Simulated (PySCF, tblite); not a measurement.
# SiH₄O₂: bond homolysis, EPR parameters, part 3 of 4

tblite 0.8.0 and PySCF 2.14.0. Atoms count from 0. The steps go on from the part before.

## 22. Optimising the geometry with GFN2-xTB

This step treats SiH₃O₂ radical, labelled `[O][SiH2]O` (the label fixes atoms and charge, not where charge and spin sit).

Job settings and geometry (Å):

```
{"job": {"kind": "relax", "xc": "GFN2-xTB", "basis": "xTB"}, "charge": 0, "multiplicity": 2}
O     -1.156200     0.743400     0.448800
Si    -0.098400    -0.416000    -0.016800
O      1.386700     0.182300    -0.497100
H     -0.581400    -1.187800    -1.183000
H      0.064600    -1.261400     1.239900
H      1.892300     0.630500     0.157300
```

What it wrote:

```text
step      E/eV     max force
  0    -309.90756    3.212
  1    -310.12017    0.884
  2    -310.14706    0.764
  3    -310.17144    0.535
  4    -310.19890    0.646
  5    -310.23479    0.674
  6    -310.25033    0.488
  7    -310.26218    0.336
  8    -310.26798    0.307
  9    -310.27371    0.255
 10    -310.27993    0.283
 11    -310.28772    0.352
 12    -310.29635    0.317
 13    -310.30329    0.361
 14    -310.30886    0.408
 15    -310.31314    0.382
 16    -310.31901    0.253
 17    -310.32428    0.171
 18    -310.32699    0.162
 19    -310.32922    0.159
 20    -310.33041    0.112
 21    -310.33116    0.123
 22    -310.33162    0.094
 23    -310.33279    0.080
 24    -310.33341    0.104
 25    -310.33430    0.124
 26    -310.33460    0.101
 27    -310.33485    0.061
 28    -310.33513    0.051
 29    -310.33547    0.053
 30    -310.33566    0.051
 31    -310.33573    0.032
 32    -310.33578    0.033
 33    -310.33586    0.048
 34    -310.33597    0.055
 35    -310.33611    0.057
 36    -310.33621    0.033
 37    -310.33623    0.013
 38    -310.33623    0.008
```

Relaxation path: (not every step is listed)

| step | energy from step 0 (eV) | largest force (eV/Å) |
| --- | --- | --- |
| 0 | 0.0000 | 3.2119 |
| 1 | -0.2126 | 0.8841 |
| 2 | -0.2395 | 0.7636 |
| 3 | -0.2639 | 0.5347 |
| 4 | -0.2913 | 0.6465 |
| 5 | -0.3272 | 0.6738 |
| 6 | -0.3428 | 0.4883 |
| 7 | -0.3546 | 0.3355 |
| 8 | -0.3604 | 0.3073 |
| 10 | -0.3724 | 0.2829 |
| 12 | -0.3888 | 0.3165 |
| 14 | -0.4013 | 0.4076 |
| 16 | -0.4115 | 0.2533 |
| 18 | -0.4194 | 0.1616 |
| 20 | -0.4228 | 0.1119 |
| 22 | -0.4241 | 0.0937 |
| 24 | -0.4259 | 0.1044 |
| 26 | -0.4270 | 0.1008 |
| 28 | -0.4276 | 0.0508 |
| 30 | -0.4281 | 0.0506 |
| 32 | -0.4282 | 0.0328 |
| 33 | -0.4283 | 0.0476 |
| 34 | -0.4284 | 0.0555 |
| 35 | -0.4286 | 0.0571 |
| 36 | -0.4287 | 0.0332 |
| 37 | -0.4287 | 0.0130 |
| 38 | -0.4287 | 0.0077 |

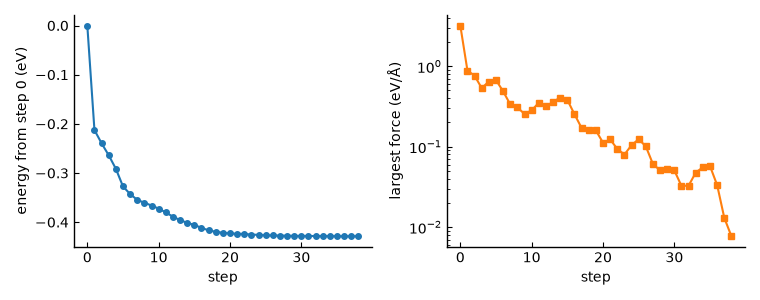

Energy and force, step by step.

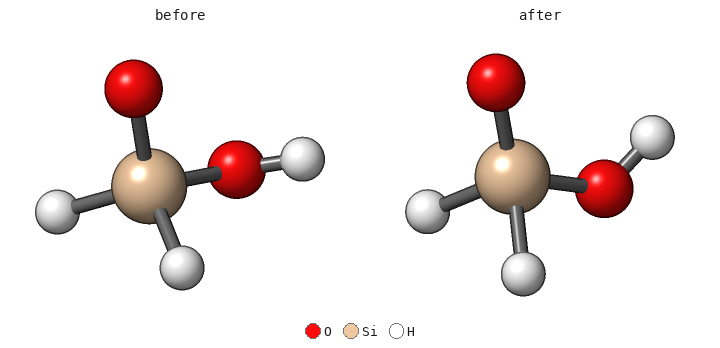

The geometry before (left) and after (right).

Close pairs (by a distance rule), those that changed most:

| bond | before (Å) | after (Å) | change (Å) |
| --- | --- | --- | --- |
| O0–Si1 | 1.637 | 1.525 | -0.112 |
| Si1–O2 | 1.672 | 1.633 | -0.039 |
| Si1–H4 | 1.523 | 1.497 | -0.026 |
| Si1–H3 | 1.480 | 1.497 | +0.017 |
| O2–H5 | 0.941 | 0.952 | +0.011 |

The next job starts from the end point, and lists it.

## 23. Infrared spectrum with GFN2-xTB

Job settings and geometry (Å):

```
{"job": {"kind": "ir", "xc": "GFN2-xTB", "basis": "xTB"}, "charge": 0, "multiplicity": 2}
O     -1.127988     0.808620     0.446085
Si    -0.142999    -0.300968     0.091613
O      1.443135    -0.038476    -0.193851
H     -0.464258    -1.157081    -1.093664
H     -0.033044    -1.449985     1.045294
H      1.832767     0.828866    -0.146367
```

What it wrote:

```text
mode    cm-1     km/mol
  1     251.2     44.87
  2     272.3     78.22
  3     343.0    152.41
  4     521.2      9.60
  5     523.3     23.56
  6     629.8      5.18
  7     764.9    207.63
  8     856.1     72.14
  9    1262.5     72.36
 10    1783.2      0.86
 11    1936.6     11.08
 12    3697.5     38.03
ZPE 76.810  H(298)-E 92.078  G(298)-E 5.775 kJ/mol  S 289.46 J/(mol K)
```

The strongest bands and the atoms that carry them (share of the mass-weighted mode):

| cm⁻¹ | km/mol | atoms |
| --- | --- | --- |
| 251 | 44.9 | H4 30 %, H3 29 %, H5 29 % |
| 272 | 78.2 | O0 36 %, Si1 28 %, O2 22 %, H5 13 % |
| 343 | 152.4 | H5 42 %, Si1 19 %, O2 16 % |
| 523 | 23.6 | H3 51 %, H4 42 % |
| 765 | 207.6 | H5 60 %, O2 31 % |
| 856 | 72.1 | O2 46 %, Si1 25 %, H5 20 % |
| 1262 | 72.4 | O0 62 %, Si1 36 % |
| 3698 | 38.0 | H5 94 % |

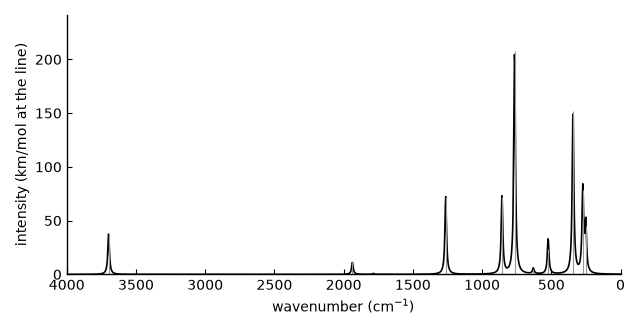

The infrared spectrum from these modes, unscaled. Lines are broadened to a width of 14 cm⁻¹ (Lorentzian).

## 24. Relaxing the molecule at PBE0-D3(BJ)/def2-SVP

This step treats SiH3O2 radical, labelled `[O][SiH2]O` (the label fixes atoms and charge, not where charge and spin sit).

Settings changed since step 23:

```diff
@@ -1,2 +1,2 @@
-{"job": {"kind": "ir", "xc": "GFN2-xTB", "basis": "xTB"}, "charge": 0, "multiplicity": 2}
+{"job": {"xc": "PBE0", "basis": "def2-SVP", "d3": "d3bj", "grid": 1, "kind": "geom"}, "charge": 0, "multiplicity": 2}
 O     -1.127988     0.808620     0.446085
```

What it wrote:

```text
step   0  E = -441.21579057  max force = 0.068315
step   1  E = -441.23347953  max force = 0.043497
step   2  E = -441.23512749  max force = 0.026225
step   3  E = -441.23843725  max force = 0.002952
step   4  E = -441.23850516  max force = 0.000638
step   5  E = -441.23851619  max force = 0.000280
optimisation converged
```

Wall time 14 s (1 thread of Intel Xeon at 2.70GHz, shared host).

The steps of the relaxation:

```csv
step,energy from step 0 (eV),largest force component (eV/Å)
0,0.0000,3.5129
1,-0.4813,2.2367
2,-0.5262,1.3485
3,-0.6162,0.1518
4,-0.6181,0.0328
5,-0.6184,0.0144
```

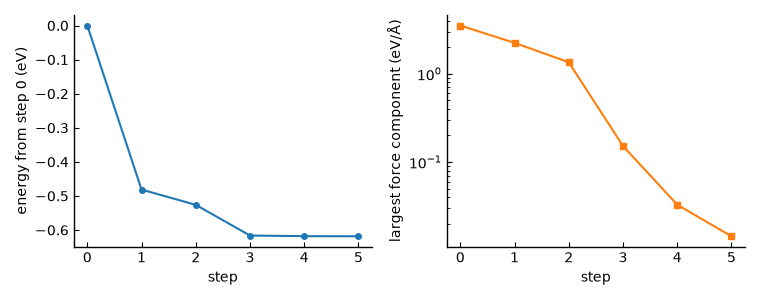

Energy and largest force along the relaxation.

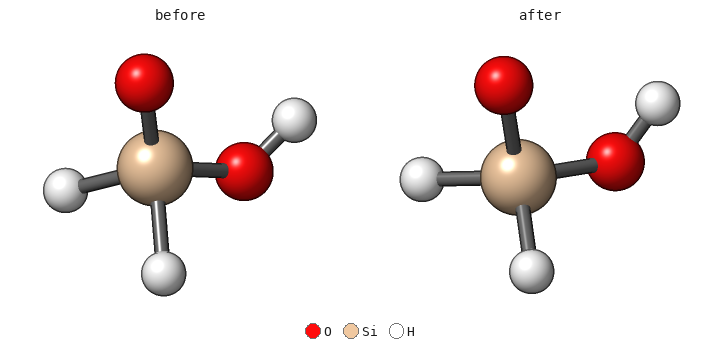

The geometry before (left) and after (right).

Close pairs (by a distance rule), those that changed most:

```csv
bond,before (Å),after (Å),change (Å)
O0–Si1,1.525,1.673,+0.147
Si1–O2,1.633,1.653,+0.020
O2–H5,0.952,0.961,+0.009
Si1–H3,1.497,1.491,-0.006
Si1–H4,1.497,1.493,-0.005
```

The next job starts from the end point, and lists it.

```csv
at the end point,value
point group (found at 0.08 Å tolerance),Cs
"rotational constants (GHz, main isotopes)","24.813, 7.478, 6.178"
dipole moment (D),0.82
⟨S²⟩,0.754
```

## 25. Harmonic vibrations (SiH3O2 radical, [O][SiH2]O): PBE0-D3(BJ)/def2-SVP

Job settings and geometry (Å):

```
{"job": {"xc": "PBE0", "basis": "def2-SVP", "d3": "d3bj", "grid": 2, "kind": "hessian"}, "charge": 0, "multiplicity": 2}
O     -1.124285     0.697752     0.419551
Si    -0.011545    -0.490325     0.035188
O      1.530282     0.057218    -0.200378
H     -0.519734    -1.124816    -1.215021
H     -0.055908    -1.436698     1.188751
H      1.699196     0.995374    -0.075904
```

What it wrote:

```text
coarse grid: 5656 points
cycle   1  E = -440.8312914630  dE =  3.474e-01  |g| = 7.871e-01  |ddm| = 1.656e+00
cycle   2  E = -438.9933550407  dE =  1.838e+00  |g| = 1.992e+00  |ddm| = 3.236e+00
cycle   3  E = -441.1095278565  dE = -2.116e+00  |g| = 3.288e-01  |ddm| = 2.869e+00
cycle   4  E = -441.1274185524  dE = -1.789e-02  |g| = 3.100e-01  |ddm| = 4.531e-01
cycle   5  E = -441.1652823360  dE = -3.786e-02  |g| = 1.060e-01  |ddm| = 1.886e-01
cycle   6  E = -441.1718547113  dE = -6.572e-03  |g| = 1.953e-02  |ddm| = 1.285e-01
cycle   7  E = -441.1721449757  dE = -2.903e-04  |g| = 3.800e-03  |ddm| = 3.664e-02
cycle   8  E = -441.1721556641  dE = -1.069e-05  |g| = 9.170e-04  |ddm| = 5.604e-03
cycle   9  E = -441.1721570681  dE = -1.404e-06  |g| = 3.099e-04  |ddm| = 2.533e-03
final grid: 50464 points
cycle  10  E = -441.2384651712  dE = -8.377e-06  |g| = 3.519e-03  |ddm| = 7.990e-03
cycle  11  E = -441.2384604087  dE =  4.762e-06  |g| = 5.007e-03  |ddm| = 6.374e-03
cycle  12  E = -441.2384702132  dE = -9.805e-06  |g| = 1.180e-04  |ddm| = 3.751e-03
cycle  13  E = -441.2384702684  dE = -5.514e-08  |g| = 8.158e-05  |ddm| = 4.160e-04
cycle  14  E = -441.2384703058  dE = -3.738e-08  |g| = 6.023e-05  |ddm| = 3.641e-04
cycle  15  E = -441.2384703332  dE = -2.743e-08  |g| = 5.638e-05  |ddm| = 3.068e-04
cycle  16  E = -441.2384703574  dE = -2.419e-08  |g| = 4.801e-05  |ddm| = 2.924e-04
cycle  17  E = -441.2384704263  dE = -6.891e-08  |g| = 3.328e-05  |ddm| = 1.058e-03
cycle  18  E = -441.2384704698  dE = -4.352e-08  |g| = 1.932e-05  |ddm| = 1.146e-03
cycle  19  E = -441.2384704811  dE = -1.127e-08  |g| = 9.594e-06  |ddm| = 6.373e-04
cycle  20  E = -441.2384704830  dE = -1.910e-09  |g| = 3.452e-06  |ddm| = 2.925e-04
cycle  21  E = -441.2384704831  dE = -1.006e-10  |g| = 1.632e-06  |ddm| = 6.000e-05
cycle  22  E = -441.2384704831  dE = -2.160e-12  |g| = 9.397e-07  |ddm| = 1.195e-05
converged SCF energy = -441.2384704831

mode    cm-1
  1    -332.0
  2     271.5
  3     337.9
  4     708.0
  5     722.9
  6     785.4
  7     879.7
  8     917.0
  9     973.1
 10    2226.8
 11    2238.0
 12    3944.4
ZPE 85.752  H(298)-E 100.026  G(298)-E 15.007 kJ/mol  S 285.15 J/(mol K)
```

Run time: 70 s. Hardware: 1 thread of Intel Xeon at 2.70GHz, shared host; peak memory 0.91 GiB.

Zero-point energy 85.75 kJ/mol (xTB gave 76.81). The log holds an imaginary mode, so this geometry is no minimum and the value is not that of one.

## 26. Geometry optimisation at PBE0-D3(BJ)/def2-SVP

This step treats SiH₃O₂ radical, labelled `[O][SiH2]O` (the label fixes atoms and charge, not where charge and spin sit).

Job settings and geometry (Å):

```
{"job": {"xc": "PBE0", "basis": "def2-SVP", "d3": "d3bj", "grid": 1, "kind": "geom"}, "charge": 0, "multiplicity": 2}
O     -1.124037     0.697435     0.421054
Si    -0.011594    -0.490211     0.034860
O      1.527592     0.059232    -0.213050
H     -0.472745    -1.169943    -1.207998
H     -0.093790    -1.396759     1.223460
H      1.730213     0.970455     0.068723
```

What it wrote:

```text
step   0  E = -441.23865055  max force = 0.013026
step   1  E = -441.20355596  max force = 0.243886
step   2  E = -441.23528581  max force = 0.060282
step   3  E = -441.23844465  max force = 0.017443
step   4  E = -441.23884086  max force = 0.002353
step   5  E = -441.23894562  max force = 0.002483
step   6  E = -441.23921418  max force = 0.001484
step   7  E = -441.23952566  max force = 0.002581
step   8  E = -441.23986450  max force = 0.004077
step   9  E = -441.24003876  max force = 0.004261
step  10  E = -441.24025280  max force = 0.002845
step  11  E = -441.24042635  max force = 0.000508
step  12  E = -441.24043171  max force = 0.000252
optimisation converged
```

Run time: 37 s. Hardware: 1 thread of Intel Xeon at 2.70GHz, shared host.

The steps of the relaxation: (the energy doesn't fall at every step)

| step | energy from step 0 (eV) | largest force component (eV/Å) |
| --- | --- | --- |
| 0 | 0.0000 | 0.6698 |
| 1 | 0.9550 | 12.5411 |
| 2 | 0.0916 | 3.0998 |
| 3 | 0.0056 | 0.8970 |
| 4 | -0.0052 | 0.1210 |
| 5 | -0.0080 | 0.1277 |
| 6 | -0.0153 | 0.0763 |
| 7 | -0.0238 | 0.1327 |
| 8 | -0.0330 | 0.2096 |
| 9 | -0.0378 | 0.2191 |
| 10 | -0.0436 | 0.1463 |
| 11 | -0.0483 | 0.0261 |
| 12 | -0.0485 | 0.0130 |

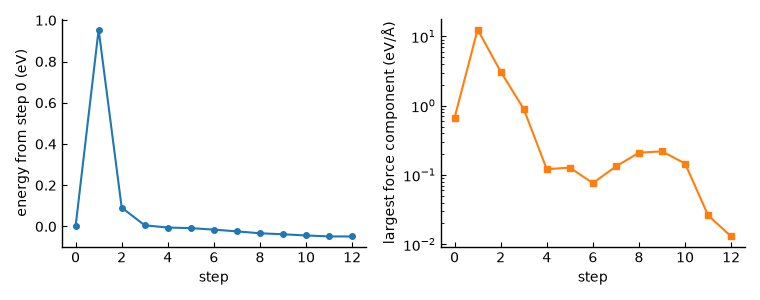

Energy and force, step by step.

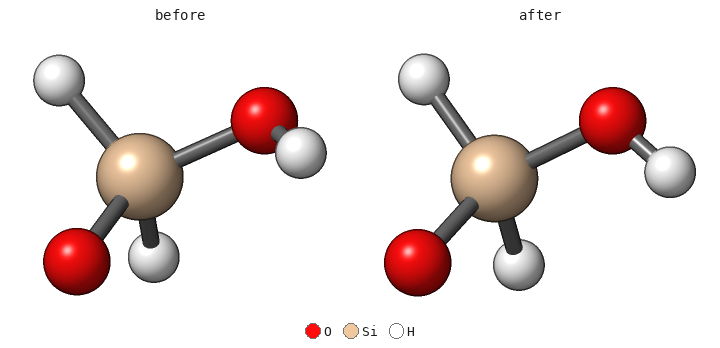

Before and after, at one scale.

Distances of close pairs at the start and the end, largest changes first:

| bond | before (Å) | after (Å) | change (Å) |
| --- | --- | --- | --- |
| O2–H5 | 0.975 | 0.962 | -0.013 |
| Si1–H3 | 1.490 | 1.484 | -0.006 |
| Si1–H4 | 1.497 | 1.500 | +0.003 |
| O0–Si1 | 1.672 | 1.671 | -0.002 |
| Si1–O2 | 1.653 | 1.652 | -0.001 |

The end geometry stands in the next job.

```
                         at the end point                 value
  point group (found at 0.08 Å tolerance)                    C1
rotational constants (GHz, main isotopes)  26.059, 7.253, 6.164
                        dipole moment (D)                  1.60
                                     ⟨S²⟩                 0.754
```

## 27. Harmonic vibrations (SiH₃O₂ radical, [O][SiH2]O): PBE0-D3(BJ)/def2-SVP

Job settings and geometry (Å):

```
{"job": {"xc": "PBE0", "basis": "def2-SVP", "d3": "d3bj", "grid": 2, "kind": "hessian"}, "charge": 0, "multiplicity": 2}
O     -1.280030     0.595931     0.336769
Si    -0.030241    -0.454326    -0.019404
O      1.433033     0.236804    -0.349206
H     -0.358051    -1.266980    -1.217297
H     -0.029796    -1.247633     1.253852
H      1.820709     0.806377     0.322292
```

What it wrote:

```text
coarse grid: 5656 points
cycle   1  E = -440.8350610191  dE =  3.457e-01  |g| = 7.860e-01  |ddm| = 1.658e+00
cycle   2  E = -439.1444133130  dE =  1.691e+00  |g| = 1.946e+00  |ddm| = 3.152e+00
cycle   3  E = -441.1304529203  dE = -1.986e+00  |g| = 2.809e-01  |ddm| = 2.775e+00
cycle   4  E = -441.1418580020  dE = -1.141e-02  |g| = 2.629e-01  |ddm| = 3.671e-01
cycle   5  E = -441.1700648791  dE = -2.821e-02  |g| = 7.607e-02  |ddm| = 1.715e-01
cycle   6  E = -441.1737451858  dE = -3.680e-03  |g| = 9.366e-03  |ddm| = 1.078e-01
cycle   7  E = -441.1738403427  dE = -9.516e-05  |g| = 3.044e-03  |ddm| = 2.034e-02
cycle   8  E = -441.1738557486  dE = -1.541e-05  |g| = 1.418e-03  |ddm| = 6.635e-03
cycle   9  E = -441.1738653777  dE = -9.629e-06  |g| = 9.305e-04  |ddm| = 5.853e-03
final grid: 50464 points
cycle  10  E = -441.2403969590  dE = -1.283e-05  |g| = 3.809e-03  |ddm| = 8.659e-03
cycle  11  E = -441.2403955862  dE =  1.373e-06  |g| = 5.408e-03  |ddm| = 7.494e-03
cycle  12  E = -441.2404083208  dE = -1.273e-05  |g| = 7.289e-04  |ddm| = 4.120e-03
cycle  13  E = -441.2404131654  dE = -4.845e-06  |g| = 6.468e-04  |ddm| = 4.288e-03
cycle  14  E = -441.2404215447  dE = -8.379e-06  |g| = 5.325e-04  |ddm| = 9.187e-03
cycle  15  E = -441.2404275102  dE = -5.965e-06  |g| = 4.153e-04  |ddm| = 9.405e-03
cycle  16  E = -441.2404306310  dE = -3.121e-06  |g| = 2.291e-04  |ddm| = 7.835e-03
cycle  17  E = -441.2404319613  dE = -1.330e-06  |g| = 1.035e-04  |ddm| = 6.367e-03
cycle  18  E = -441.2404321638  dE = -2.025e-07  |g| = 4.099e-05  |ddm| = 2.793e-03
cycle  19  E = -441.2404321774  dE = -1.361e-08  |g| = 1.005e-05  |ddm| = 6.637e-04
cycle  20  E = -441.2404321776  dE = -2.435e-10  |g| = 3.750e-06  |ddm| = 6.103e-05
cycle  21  E = -441.2404321777  dE = -1.796e-11  |g| = 1.594e-06  |ddm| = 1.667e-05
converged SCF energy = -441.2404321777

mode    cm-1
  1     234.5
  2     332.2
  3     455.7
  4     666.2
  5     780.1
  6     827.6
  7     874.1
  8     903.3
  9     977.5
 10    2189.5
 11    2281.9
 12    3929.7
ZPE 86.444  H(298)-E 100.520  G(298)-E 15.792 kJ/mol  S 284.18 J/(mol K)
```

It took 72 s on 1 thread of Intel Xeon at 2.70GHz, shared host; peak memory 0.91 GiB.

Zero-point energy 86.44 kJ/mol (xTB gave 76.81).

## 28. Single point (SiH3O2 radical, [O][SiH2]O): B3LYP-D3(BJ)/def2-TZVP

Geometry: PBE0-D3(BJ)/def2-SVP.

Job settings and geometry (Å):

```
{"job": {"kind": "sp", "xc": "B3LYP", "basis": "def2-TZVP", "d3": "d3bj", "grid": 2}, "charge": 0, "multiplicity": 2}
O     -1.280030     0.595931     0.336769
Si    -0.030241    -0.454326    -0.019404
O      1.433033     0.236804    -0.349206
H     -0.358051    -1.266980    -1.217297
H     -0.029796    -1.247633     1.253852
H      1.820709     0.806377     0.322292
```

What it wrote:

```text
coarse grid: 5656 points
cycle   1  E = -441.4819694184  dE =  3.907e-01  |g| = 8.820e-01  |ddm| = 1.320e+00
cycle   2  E = -438.5909080914  dE =  2.891e+00  |g| = 2.388e+00  |ddm| = 3.365e+00
cycle   3  E = -441.7553561103  dE = -3.164e+00  |g| = 4.471e-01  |ddm| = 3.219e+00
cycle   4  E = -441.7824092441  dE = -2.705e-02  |g| = 4.277e-01  |ddm| = 4.395e-01
cycle   5  E = -441.8482777052  dE = -6.587e-02  |g| = 1.329e-01  |ddm| = 1.699e-01
cycle   6  E = -441.8571350849  dE = -8.857e-03  |g| = 3.953e-02  |ddm| = 8.577e-02
cycle   7  E = -441.8580200123  dE = -8.849e-04  |g| = 5.942e-03  |ddm| = 3.706e-02
cycle   8  E = -441.8580568837  dE = -3.687e-05  |g| = 1.830e-03  |ddm| = 8.716e-03
cycle   9  E = -441.8580667774  dE = -9.894e-06  |g| = 1.292e-03  |ddm| = 4.258e-03
final grid: 50464 points
cycle  10  E = -441.8557478706  dE = -2.055e-05  |g| = 1.660e-03  |ddm| = 7.084e-03
cycle  11  E = -441.8557518093  dE = -3.939e-06  |g| = 2.227e-03  |ddm| = 3.234e-03
cycle  12  E = -441.8557549835  dE = -3.174e-06  |g| = 8.894e-04  |ddm| = 1.506e-03
cycle  13  E = -441.8557593409  dE = -4.357e-06  |g| = 7.607e-04  |ddm| = 2.891e-03
cycle  14  E = -441.8557686899  dE = -9.349e-06  |g| = 6.375e-04  |ddm| = 7.962e-03
cycle  15  E = -441.8557731228  dE = -4.433e-06  |g| = 4.364e-04  |ddm| = 5.516e-03
cycle  16  E = -441.8557760650  dE = -2.942e-06  |g| = 2.509e-04  |ddm| = 5.837e-03
cycle  17  E = -441.8557771115  dE = -1.047e-06  |g| = 1.196e-04  |ddm| = 4.243e-03
cycle  18  E = -441.8557772480  dE = -1.365e-07  |g| = 5.004e-05  |ddm| = 1.563e-03
cycle  19  E = -441.8557772597  dE = -1.175e-08  |g| = 1.556e-05  |ddm| = 4.332e-04
cycle  20  E = -441.8557772604  dE = -7.258e-10  |g| = 5.509e-06  |ddm| = 8.348e-05
converged SCF energy = -441.8557772604
```

Run time: 10 s. Hardware: 1 thread of Intel Xeon at 2.70GHz, shared host.

## 29. Bond homolysis: B3LYP-D3(BJ)/def2-TZVP

This step combines the energies above: geometries from PBE0-D3(BJ)/def2-SVP, zero-point and thermal terms from PBE0-D3(BJ)/def2-SVP.

Job settings and geometry (Å):

```
{"job": {"kind": "bd", "cap": 8, "geom": {"xc": "PBE0", "basis": "def2-SVP", "d3": "d3bj", "grid": 1}, "hess": 1, "level": {"xc": "B3LYP", "basis": "def2-TZVP", "d3": "d3bj"}}, "charge": 0, "multiplicity": 1}
O     -1.172419     0.749484     0.454045
Si    -0.087630    -0.424625     0.006255
O      1.369215     0.189868    -0.500319
H     -1.497613     1.323822    -0.245498
H     -0.578910    -1.202435    -1.162369
H      0.067861    -1.257527     1.228545
H      1.903251     0.632231     0.166101
```

Output (the driver's rows laid out field by field):

```text
homolysis bond by bond, B3LYP-D3(BJ)/def2-TZVP // PBE0-D3(BJ)/def2-SVP

row 1
  atoms                   1 4
  elements                Si H
  length                  1.4873
  fragments               formula H3O2Si, charge 0, multiplicity 2, smiles O[SiH]O, kept yes, pieces 1, point_group C1, largest_spin Si 0.786; formula H, charge 0, multiplicity 2, smiles [H], kept yes, pieces 1
  electronic              413.55
  zero_kelvin             386.27
  enthalpy                393.02
  free_energy             353.92

row 2
  atoms                   0 1
  elements                O Si
  length                  1.6601
  fragments               formula HO, charge 0, multiplicity 2, smiles [OH], kept yes, pieces 1, point_group Cinfv, largest_spin O 1.026; formula H3OSi, charge 0, multiplicity 2, smiles O[SiH2], kept yes, pieces 1, point_group C1, largest_spin Si 0.825
  electronic              544.61
  zero_kelvin             522.7
  enthalpy                528.74
  free_energy             479.53

row 3
  atoms                   0 3
  elements                O H
  length                  0.9618
  fragments               formula H3O2Si, charge 0, multiplicity 2, smiles [O][SiH2]O, kept yes, pieces 1, point_group C1, largest_spin O 0.928; formula H, charge 0, multiplicity 2, smiles [H], kept yes, pieces 1
  electronic              503.77
  zero_kelvin             469.91
  enthalpy                475.49
  free_energy             439.05
```

Wall time 7.1 min (1 thread of Intel Xeon at 2.70GHz, shared host).

Some single points behind these values are not shown above.

Dissociation energies (kJ/mol, gas phase, 298 K for the thermal columns):

```csv
bond,fragments,electronic,enthalpy,free energy
Si1–H4,O[SiH]O + [H],413.6,393.0,353.9
O0–Si1,[OH] + O[SiH2],544.6,528.7,479.5
O0–H3,[O][SiH2]O + [H],503.8,475.5,439.1
```

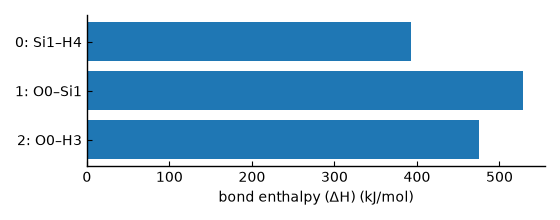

Dissociation energies, as enthalpies.

(Part 3 of 4 ends here.)
